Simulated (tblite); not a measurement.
# Run report: C₃H₄Cl₂Si, geometry relaxation (part 1 of 4)

- system: C₃H₄Cl₂Si, SMILES C=C=C[SiH](Cl)Cl
- method: GFN2-xTB geometry optimisation, gas phase (tblite 0.8.0)

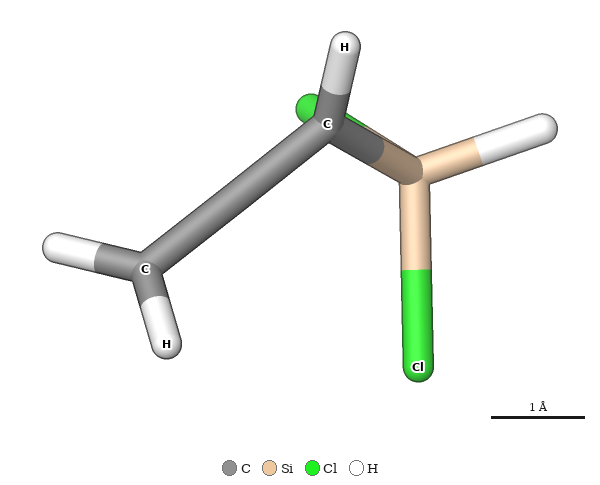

The starting structure (stick view, seen at a tilt). Bond lengths as drawn: Cl–Si 2.09 to 2.10 Å, C–C 1.30 to 1.31 Å, C–H 1.05 to 1.07 Å, C–Si 1.86 Å and H–Si 1.47 Å.

Results in brief:

```json
{"quantity": "outcome", "value": "converged"}
{"quantity": "total energy", "value": "−525.3275 eV"}
{"quantity": "hardware", "value": "1 CPU thread, shared host"}
{"quantity": "wall time", "value": "0.59 s"}
{"quantity": "peak memory", "value": "0.23 GiB"}
```

The input:
```
{"job": {"kind": "relax", "xc": "GFN2-xTB", "basis": "xTB"}, "charge": 0, "multiplicity": 1}
C      2.108300     0.119100    -0.027000
C      0.911000    -0.213500     0.378500
C     -0.271000    -0.550500     0.789900
Si    -1.657400     0.135800    -0.239800
Cl    -1.824400    -1.154200    -1.881200
Cl    -1.044200     2.052400    -0.827700
H      2.503200     1.032200     0.374700
H      2.567700    -0.527600    -0.732400
H     -0.365900    -1.159700     1.636800
H     -2.918500     0.270600     0.505800
```

The first line tells a small driver script what to run in tblite; the rest is the geometry in Å.

Launch command:
```bash
OMP_NUM_THREADS=1 python <driver script> task.json out
```

What the program printed:
```
step      E/eV     max force
  0    -525.04465    1.838
  1    -525.10624    2.396
  2    -525.15608    1.580
  3    -525.20124    0.521
  4    -525.22238    0.516
  5    -525.23670    0.470
  6    -525.25498    0.452
  7    -525.26364    0.310
  8    -525.26990    0.192
  9    -525.27347    0.164
 10    -525.27581    0.106
 11    -525.27724    0.122
 12    -525.27863    0.115
 13    -525.28046    0.151
 14    -525.28254    0.158
 15    -525.28429    0.126
 16    -525.28555    0.098
 17    -525.28683    0.117
 18    -525.28875    0.169
 19    -525.29116    0.183
 20    -525.29305    0.120
 21    -525.29420    0.098
 22    -525.29533    0.140
 23    -525.29699    0.181
 24    -525.29941    0.193
 25    -525.30175    0.157
 26    -525.30299    0.065
 27    -525.30339    0.051
 28    -525.30371    0.061
 29    -525.30441    0.107
 30    -525.30548    0.134
 31    -525.30654    0.107
 32    -525.30703    0.048
 33    -525.30719    0.036
 34    -525.30727    0.037
 35    -525.30737    0.028
 36    -525.30744    0.025
 37    -525.30748    0.020
 38    -525.30750    0.016
 39    -525.30754    0.020
 40    -525.30760    0.025
 41    -525.30765    0.027
 42    -525.30770    0.023
 43    -525.30773    0.017
 44    -525.30778    0.020
 45    -525.30783    0.024
 46    -525.30789    0.021
 47    -525.30793    0.023
 48    -525.30799    0.024
 49    -525.30810    0.035
 50    -525.30828    0.053
 51    -525.30853    0.057
 52    -525.30872    0.045
 53    -525.30886    0.036
 54    -525.30900    0.046
 55    -525.30923    0.064
 56    -525.30963    0.079
 57    -525.31021    0.082
 58    -525.31096    0.084
 59    -525.31199    0.108
 60    -525.31333    0.125
 61    -525.31482    0.144
 62    -525.31531    0.124
 63    -525.31255    0.250
 64    -525.31719    0.093
 65    -525.31761    0.063
 66    -525.31810    0.043
 67    -525.31879    0.085
 68    -525.31908    0.058
 69    -525.31969    0.058
 70    -525.32057    0.093
 71    -525.32146    0.091
 72    -525.32241    0.101
 73    -525.32294    0.100
 74    -525.32412    0.073
 75    -525.32461    0.072
 76    -525.32492    0.052
 77    -525.32519    0.034
 78    -525.32546    0.038
 79    -525.32573    0.050
 80    -525.32618    0.053
 81    -525.32673    0.051
 82    -525.32710    0.034
 83    -525.32723    0.022
 84    -525.32728    0.013
 85    -525.32729    0.013
 86    -525.32731    0.013
 87    -525.32735    0.017
 88    -525.32739    0.021
 89    -525.32743    0.019
 90    -525.32745    0.011
 91    -525.32746    0.007
```

Trajectory as extended XYZ (Å, eV, eV/Å), 77 of the 92 frames kept, from step=0 to step=91:
```
10
Properties=species:S:1:pos:R:3:forces:R:3 step=0 energy=-525.04465
C     2.1083    0.1191   -0.0270   -1.6850  -0.1460   0.7190
C     0.9110   -0.2135    0.3785    1.3830   0.0170  -0.0100
C    -0.2710   -0.5505    0.7899    0.2870   0.6220  -0.7010
Si   -1.6574    0.1358   -0.2398   -0.5790   0.3580  -0.7510
Cl   -1.8244   -1.1542   -1.8812   -0.0580   0.6770   0.6420
Cl   -1.0442    2.0524   -0.8277   -0.3750  -0.8840   0.1320
H     2.5032    1.0322    0.3747    0.5070  -0.0420  -0.2820
H     2.5677   -0.5276   -0.7324    0.6340   0.0980  -0.3130
H    -0.3659   -1.1597    1.6368   -0.3260  -0.6390   0.8520
H    -2.9185    0.2706    0.5058    0.2130  -0.0610  -0.2880
10
Properties=species:S:1:pos:R:3:forces:R:3 step=1 energy=-525.10624
C     2.0842    0.1170   -0.0168    1.5990   0.4190  -0.6460
C     0.9308   -0.2132    0.3784   -1.9680  -0.8440   1.0750
C    -0.2669   -0.5416    0.7799    0.4670   0.1760  -0.0850
Si   -1.6657    0.1409   -0.2505   -0.2500   0.1930  -0.4610
Cl   -1.8252   -1.1445   -1.8721   -0.0940   0.5620   0.4740
Cl   -1.0495    2.0398   -0.8259   -0.3330  -0.6870   0.0580
H     2.5104    1.0316    0.3707    0.3720  -0.1960  -0.3060
H     2.5768   -0.5262   -0.7369    0.2930   0.4510   0.1270
H    -0.3706   -1.1689    1.6490   -0.1970  -0.0240  -0.0020
H    -2.9154    0.2698    0.5017    0.1100  -0.0490  -0.2330
10
Properties=species:S:1:pos:R:3:forces:R:3 step=2 energy=-525.15608
C     2.0884    0.1205   -0.0181    0.2830  -0.0990  -0.2680
C     0.9200   -0.2226    0.3904    0.9800   0.0430   0.0150
C    -0.2593   -0.5345    0.7731   -1.2270  -0.5540   0.8270
Si   -1.6733    0.1460   -0.2619   -0.0300   0.0650  -0.1950
Cl   -1.8268   -1.1326   -1.8614   -0.1180   0.4180   0.2940
Cl   -1.0563    2.0248   -0.8241   -0.2760  -0.4670  -0.0130
H     2.5188    1.0290    0.3649    0.3480  -0.0870  -0.2180
H     2.5853   -0.5203   -0.7380    0.2060   0.4300   0.1630
H    -0.3755   -1.1744    1.6560   -0.1840   0.2960  -0.4400
H    -2.9124    0.2687    0.4967    0.0160  -0.0460  -0.1650
10
Properties=species:S:1:pos:R:3:forces:R:3 step=4 energy=-525.22238
C     2.0940    0.1204   -0.0243   -0.2060  -0.0310   0.1220
C     0.9306   -0.2359    0.4098    0.1170  -0.0610   0.1110
C    -0.2759   -0.5378    0.7848    0.1120   0.0580  -0.0070
Si   -1.6813    0.1524   -0.2774    0.1980  -0.1860   0.4390
Cl   -1.8341   -1.1038   -1.8405   -0.1650   0.0340  -0.1750
Cl   -1.0748    1.9916   -0.8241   -0.0910   0.0880  -0.1720
H     2.5440    1.0240    0.3497    0.2200  -0.0590  -0.1310
H     2.6068   -0.4992   -0.7369    0.2220   0.1400  -0.0500
H    -0.3907   -1.1728    1.6519   -0.2700   0.0500  -0.0800
H    -2.9097    0.2657    0.4844   -0.1380  -0.0340  -0.0580
10
Properties=species:S:1:pos:R:3:forces:R:3 step=5 energy=-525.23670
C     2.0917    0.1198   -0.0237    0.0280   0.0290   0.0600
C     0.9349   -0.2417    0.4187   -0.1010  -0.0760   0.1270
C    -0.2778   -0.5373    0.7881    0.3250   0.1220  -0.1040
Si   -1.6792    0.1502   -0.2724    0.1370  -0.1670   0.4170
Cl   -1.8400   -1.0942   -1.8379   -0.1640  -0.0390  -0.2370
Cl   -1.0824    1.9834   -0.8279   -0.0490   0.1900  -0.1870
H     2.5566    1.0213    0.3422    0.1220  -0.0780  -0.0890
H     2.6182   -0.4896   -0.7376    0.1240   0.1000  -0.0230
H    -0.4013   -1.1711    1.6487   -0.2670  -0.0430   0.0540
H    -2.9119    0.2640    0.4794   -0.1570  -0.0370  -0.0170
10
Properties=species:S:1:pos:R:3:forces:R:3 step=6 energy=-525.25498
C     2.0900    0.1188   -0.0224    0.3020   0.0830  -0.0180
C     0.9425   -0.2503    0.4327   -0.1530  -0.0410   0.0780
C    -0.2760   -0.5358    0.7927    0.4390   0.0820  -0.0700
Si   -1.6737    0.1436   -0.2569   -0.0300  -0.0410   0.1490
Cl   -1.8521   -1.0816   -1.8395   -0.1410  -0.0590  -0.1990
Cl   -1.0943    1.9761   -0.8375   -0.0280   0.1980  -0.1570
H     2.5768    1.0158    0.3299   -0.0090  -0.0610  -0.0020
H     2.6364   -0.4735   -0.7385   -0.0160   0.0140  -0.0040
H    -0.4222   -1.1693    1.6448   -0.2170  -0.1290   0.1850
H    -2.9187    0.2608    0.4721   -0.1480  -0.0470   0.0360
10
Properties=species:S:1:pos:R:3:forces:R:3 step=7 energy=-525.26364
C     2.0926    0.1189   -0.0215    0.3050   0.0490  -0.0280
C     0.9484   -0.2543    0.4399    0.0090   0.0100   0.0150
C    -0.2702   -0.5351    0.7958    0.2800  -0.0070   0.0310
Si   -1.6711    0.1396   -0.2464   -0.0940   0.0460  -0.0530
Cl   -1.8609   -1.0759   -1.8438   -0.1180  -0.0220  -0.1100
Cl   -1.1011    1.9758   -0.8452   -0.0410   0.1220  -0.1110
H     2.5873    1.0122    0.3237   -0.0330   0.0100   0.0630
H     2.6456   -0.4649   -0.7390   -0.0570  -0.0490  -0.0210
H    -0.4368   -1.1698    1.6450   -0.1390  -0.1060   0.1630
H    -2.9249    0.2582    0.4690   -0.1110  -0.0540   0.0510
10
Properties=species:S:1:pos:R:3:forces:R:3 step=8 energy=-525.26990
C     2.0987    0.1193   -0.0208    0.1860  -0.0080   0.0020
C     0.9553   -0.2562    0.4445    0.1610   0.0410  -0.0240
C    -0.2619   -0.5354    0.7996    0.0340  -0.0650   0.0850
Si   -1.6706    0.1374   -0.2396   -0.0740   0.0830  -0.1560
Cl   -1.8696   -1.0724   -1.8492   -0.0960   0.0240  -0.0170
Cl   -1.1068    1.9781   -0.8531   -0.0620   0.0320  -0.0630
H     2.5944    1.0103    0.3207   -0.0110   0.0880   0.1070
H     2.6511   -0.4600   -0.7401   -0.0480  -0.0980  -0.0560
H    -0.4500   -1.1717    1.6476   -0.0390  -0.0380   0.0780
H    -2.9317    0.2553    0.4679   -0.0520  -0.0590   0.0440
10
Properties=species:S:1:pos:R:3:forces:R:3 step=10 energy=-525.27581
C     2.1115    0.1190   -0.0190   -0.0060  -0.0420   0.0590
C     0.9660   -0.2564    0.4479    0.0780   0.0040   0.0170
C    -0.2523   -0.5374    0.8044   -0.0870  -0.0080  -0.0120
Si   -1.6724    0.1390   -0.2402    0.0300   0.0280  -0.0560
Cl   -1.8818   -1.0687   -1.8548   -0.0750   0.0510   0.0370
Cl   -1.1145    1.9822   -0.8628   -0.0730  -0.0250  -0.0310
H     2.5996    1.0137    0.3241    0.0220   0.0620   0.0780
H     2.6534   -0.4619   -0.7445   -0.0100  -0.0700  -0.0420
H    -0.4614   -1.1746    1.6531    0.0720   0.0580  -0.0520
H    -2.9393    0.2497    0.4691    0.0480  -0.0580   0.0010
10
Properties=species:S:1:pos:R:3:forces:R:3 step=11 energy=-525.27724
C     2.1157    0.1183   -0.0173   -0.0240  -0.0290   0.0590
C     0.9693   -0.2566    0.4494   -0.0030  -0.0100   0.0320
C    -0.2510   -0.5377    0.8048   -0.0330   0.0320  -0.0630
Si   -1.6727    0.1405   -0.2424    0.0490  -0.0040   0.0130
Cl   -1.8867   -1.0666   -1.8551   -0.0720   0.0380   0.0220
Cl   -1.1182    1.9826   -0.8659   -0.0650  -0.0090  -0.0340
H     2.6011    1.0161    0.3272    0.0130  -0.0030   0.0440
H     2.6534   -0.4645   -0.7466   -0.0150  -0.0270   0.0030
H    -0.4623   -1.1744    1.6539    0.0780   0.0660  -0.0670
H    -2.9399    0.2469    0.4696    0.0710  -0.0540  -0.0100
10
Properties=species:S:1:pos:R:3:forces:R:3 step=12 energy=-525.27863
C     2.1196    0.1171   -0.0147   -0.0190  -0.0100   0.0450
C     0.9724   -0.2571    0.4517   -0.0650  -0.0120   0.0290
C    -0.2502   -0.5374    0.8040    0.0350   0.0600  -0.0920
Si   -1.6720    0.1418   -0.2443    0.0470  -0.0250   0.0580
Cl   -1.8928   -1.0637   -1.8550   -0.0670   0.0180  -0.0010
Cl   -1.1231    1.9827   -0.8696   -0.0530   0.0150  -0.0370
H     2.6030    1.0181    0.3307    0.0000  -0.0710   0.0120
H     2.6533   -0.4670   -0.7484   -0.0230   0.0170   0.0550
H    -0.4620   -1.1729    1.6534    0.0680   0.0570  -0.0610
H    -2.9391    0.2431    0.4698    0.0780  -0.0480  -0.0090
10
Properties=species:S:1:pos:R:3:forces:R:3 step=13 energy=-525.28046
C     2.1243    0.1152   -0.0104   -0.0040   0.0130   0.0170
C     0.9763   -0.2577    0.4551   -0.1080   0.0000   0.0080
C    -0.2490   -0.5361    0.8017    0.0950   0.0720  -0.0930
Si   -1.6703    0.1430   -0.2457    0.0290  -0.0340   0.0700
Cl   -1.9026   -1.0592   -1.8549   -0.0580  -0.0060  -0.0250
Cl   -1.1310    1.9830   -0.8756   -0.0390   0.0390  -0.0380
H     2.6057    1.0191    0.3356   -0.0070  -0.1330  -0.0150
H     2.6527   -0.4699   -0.7496   -0.0250   0.0570   0.1070
H    -0.4605   -1.1697    1.6514    0.0460   0.0310  -0.0380
H    -2.9367    0.2369    0.4698    0.0720  -0.0380   0.0060
10
Properties=species:S:1:pos:R:3:forces:R:3 step=14 energy=-525.28254
C     2.1294    0.1128   -0.0046    0.0100   0.0310  -0.0160
C     0.9806   -0.2581    0.4590   -0.1090   0.0240  -0.0290
C    -0.2467   -0.5337    0.7980    0.1080   0.0590  -0.0570
Si   -1.6676    0.1439   -0.2462   -0.0030  -0.0240   0.0350
Cl   -1.9160   -1.0537   -1.8553   -0.0440  -0.0270  -0.0400
Cl   -1.1415    1.9841   -0.8836   -0.0250   0.0500  -0.0310
H     2.6093    1.0181    0.3413    0.0050  -0.1560  -0.0250
H     2.6518   -0.4722   -0.7490   -0.0070   0.0720   0.1340
H    -0.4580   -1.1650    1.6479    0.0160  -0.0040  -0.0040
H    -2.9324    0.2286    0.4701    0.0490  -0.0250   0.0340
10
Properties=species:S:1:pos:R:3:forces:R:3 step=16 energy=-525.28555
C     2.1358    0.1101    0.0033   -0.0080   0.0250  -0.0370
C     0.9852   -0.2562    0.4617   -0.0160   0.0590  -0.0770
C    -0.2417   -0.5287    0.7916   -0.0310  -0.0040   0.0360
Si   -1.6635    0.1445   -0.2466   -0.0420   0.0130  -0.0660
Cl   -1.9380   -1.0470   -1.8577   -0.0160  -0.0330  -0.0290
Cl   -1.1588    1.9879   -0.8971   -0.0180   0.0230  -0.0070
H     2.6160    1.0101    0.3495    0.0710  -0.0450   0.0170
H     2.6512   -0.4731   -0.7421    0.0700   0.0030   0.0600
H    -0.4533   -1.1579    1.6419   -0.0130  -0.0370   0.0240
H    -2.9240    0.2149    0.4730    0.0020  -0.0050   0.0790
10
Properties=species:S:1:pos:R:3:forces:R:3 step=17 energy=-525.28683
C     2.1376    0.1099    0.0051   -0.0230   0.0110  -0.0260
C     0.9855   -0.2537    0.4603    0.0170   0.0570  -0.0720
C    -0.2402   -0.5265    0.7897   -0.1030  -0.0220   0.0500
Si   -1.6631    0.1449   -0.2482   -0.0460   0.0190  -0.0800
Cl   -1.9466   -1.0457   -1.8595   -0.0060  -0.0260  -0.0170
Cl   -1.1656    1.9903   -0.9022   -0.0190   0.0020   0.0020
H     2.6204    1.0050    0.3528    0.0980   0.0300   0.0450
H     2.6529   -0.4731   -0.7371    0.1030  -0.0440   0.0020
H    -0.4515   -1.1562    1.6402   -0.0140  -0.0300   0.0130
H    -2.9205    0.2097    0.4764   -0.0080   0.0030   0.0830
10
Properties=species:S:1:pos:R:3:forces:R:3 step=18 energy=-525.28875
C     2.1402    0.1101    0.0074   -0.0310  -0.0050  -0.0060
C     0.9852   -0.2491    0.4571    0.0370   0.0430  -0.0520
C    -0.2393   -0.5232    0.7873   -0.1560  -0.0270   0.0370
Si   -1.6635    0.1458   -0.2522   -0.0500   0.0150  -0.0650
Cl   -1.9595   -1.0444   -1.8627    0.0080  -0.0160  -0.0020
Cl   -1.1762    1.9938   -0.9098   -0.0210  -0.0250   0.0130
H     2.6288    0.9980    0.3587    0.1130   0.1050   0.0690
H     2.6574   -0.4739   -0.7296    0.1270  -0.0910  -0.0590
H    -0.4492   -1.1545    1.6381   -0.0120  -0.0120  -0.0120
H    -2.9151    0.2020    0.4832   -0.0150   0.0130   0.0760
10
Properties=species:S:1:pos:R:3:forces:R:3 step=19 energy=-525.29116
C     2.1441    0.1106    0.0102   -0.0150  -0.0170   0.0170
C     0.9842   -0.2422    0.4522    0.0390   0.0190  -0.0200
C    -0.2397   -0.5187    0.7839   -0.1490  -0.0140  -0.0090
Si   -1.6653    0.1474   -0.2589   -0.0570  -0.0010  -0.0160
Cl   -1.9775   -1.0428   -1.8671    0.0230  -0.0060   0.0120
Cl   -1.1914    1.9983   -0.9203   -0.0220  -0.0510   0.0230
H     2.6426    0.9897    0.3682    0.0930   0.1370   0.0740
H     2.6660   -0.4766   -0.7199    0.1170  -0.1110  -0.0870
H    -0.4461   -1.1525    1.6351   -0.0120   0.0150  -0.0500
H    -2.9078    0.1915    0.4941   -0.0170   0.0280   0.0570
10
Properties=species:S:1:pos:R:3:forces:R:3 step=20 energy=-525.29305
C     2.1482    0.1109    0.0130    0.0220  -0.0210   0.0290
C     0.9833   -0.2360    0.4479    0.0270   0.0020   0.0000
C    -0.2416   -0.5144    0.7801   -0.0680   0.0100  -0.0620
Si   -1.6683    0.1488   -0.2651   -0.0610  -0.0200   0.0360
Cl   -1.9934   -1.0413   -1.8708    0.0320  -0.0030   0.0170
Cl   -1.2057    2.0013   -0.9293   -0.0200  -0.0600   0.0260
H     2.6562    0.9842    0.3778    0.0380   0.0950   0.0490
H     2.6754   -0.4808   -0.7125    0.0690  -0.0810  -0.0550
H    -0.4438   -1.1505    1.6318   -0.0170   0.0370  -0.0790
H    -2.9015    0.1825    0.5047   -0.0220   0.0410   0.0380
10
Properties=species:S:1:pos:R:3:forces:R:3 step=22 energy=-525.29533
C     2.1551    0.1102    0.0171    0.0700  -0.0130   0.0240
C     0.9838   -0.2306    0.4443    0.0040   0.0000  -0.0100
C    -0.2444   -0.5096    0.7725    0.0980   0.0340  -0.0940
Si   -1.6748    0.1491   -0.2690   -0.0430  -0.0300   0.0540
Cl   -2.0066   -1.0397   -1.8731    0.0280  -0.0110   0.0120
Cl   -1.2203    2.0005   -0.9365   -0.0170  -0.0360   0.0210
H     2.6699    0.9830    0.3886   -0.0500  -0.0420  -0.0170
H     2.6869   -0.4879   -0.7075   -0.0190   0.0180   0.0600
H    -0.4432   -1.1467    1.6245   -0.0250   0.0360  -0.0800
H    -2.8975    0.1763    0.5165   -0.0450   0.0450   0.0320
10
Properties=species:S:1:pos:R:3:forces:R:3 step=23 energy=-525.29699
C     2.1614    0.1089    0.0208    0.0760  -0.0060   0.0170
C     0.9855   -0.2269    0.4414    0.0030   0.0040  -0.0290
C    -0.2447   -0.5059    0.7648    0.1570   0.0330  -0.0840
Si   -1.6807    0.1481   -0.2694   -0.0260  -0.0230   0.0350
Cl   -2.0135   -1.0391   -1.8740    0.0190  -0.0180   0.0120
Cl   -1.2302    1.9983   -0.9400   -0.0170  -0.0130   0.0150
H     2.6775    0.9824    0.3956   -0.0800  -0.1090  -0.0490
H     2.6943   -0.4929   -0.7034   -0.0520   0.0680   0.1150
H    -0.4438   -1.1428    1.6164   -0.0230   0.0220  -0.0630
H    -2.8968    0.1744    0.5254   -0.0570   0.0420   0.0300
10
Properties=species:S:1:pos:R:3:forces:R:3 step=24 energy=-525.29941
C     2.1721    0.1066    0.0274    0.0580  -0.0010   0.0110
C     0.9887   -0.2200    0.4353    0.0180   0.0070  -0.0510
C    -0.2436   -0.4992    0.7507    0.1740   0.0200  -0.0540
Si   -1.6906    0.1462   -0.2699   -0.0050  -0.0050   0.0060
Cl   -2.0253   -1.0388   -1.8755    0.0050  -0.0250   0.0190
Cl   -1.2471    1.9950   -0.9458   -0.0210   0.0170   0.0090
H     2.6892    0.9791    0.4067   -0.0920  -0.1490  -0.0700
H     2.7061   -0.5002   -0.6940   -0.0670   0.1020   0.1490
H    -0.4446   -1.1356    1.6016   -0.0110   0.0000  -0.0350
H    -2.8961    0.1716    0.5411   -0.0600   0.0340   0.0160
10
Properties=species:S:1:pos:R:3:forces:R:3 step=25 energy=-525.30175
C     2.1840    0.1040    0.0349    0.0200  -0.0030   0.0090
C     0.9923   -0.2116    0.4267    0.0380   0.0040  -0.0590
C    -0.2408   -0.4914    0.7345    0.1160  -0.0020  -0.0180
Si   -1.7013    0.1440   -0.2707    0.0090   0.0160  -0.0140
Cl   -2.0388   -1.0392   -1.8772   -0.0090  -0.0280   0.0310
Cl   -1.2667    1.9922   -0.9524   -0.0270   0.0400   0.0040
H     2.7016    0.9727    0.4184   -0.0680  -0.1170  -0.0590
H     2.7187   -0.5070   -0.6806   -0.0430   0.0870   0.1240
H    -0.4446   -1.1276    1.5844    0.0090  -0.0220  -0.0070
H    -2.8954    0.1685    0.5594   -0.0430   0.0260  -0.0120
10
Properties=species:S:1:pos:R:3:forces:R:3 step=26 energy=-525.30299
C     2.1903    0.1025    0.0394   -0.0010  -0.0060   0.0070
C     0.9944   -0.2063    0.4203    0.0280  -0.0080  -0.0420
C    -0.2381   -0.4868    0.7248    0.0270  -0.0190   0.0040
Si   -1.7069    0.1431   -0.2717    0.0120   0.0270  -0.0120
Cl   -2.0473   -1.0402   -1.8777   -0.0150  -0.0260   0.0400
Cl   -1.2787    1.9919   -0.9563   -0.0320   0.0440   0.0030
H     2.7079    0.9667    0.4247   -0.0240  -0.0360  -0.0230
H     2.7254   -0.5097   -0.6704    0.0060   0.0330   0.0560
H    -0.4434   -1.1232    1.5743    0.0220  -0.0300   0.0030
H    -2.8947    0.1667    0.5700   -0.0240   0.0210  -0.0350
```

Hardware: one thread of Arm Neoverse V1. The machine was shared with other jobs.
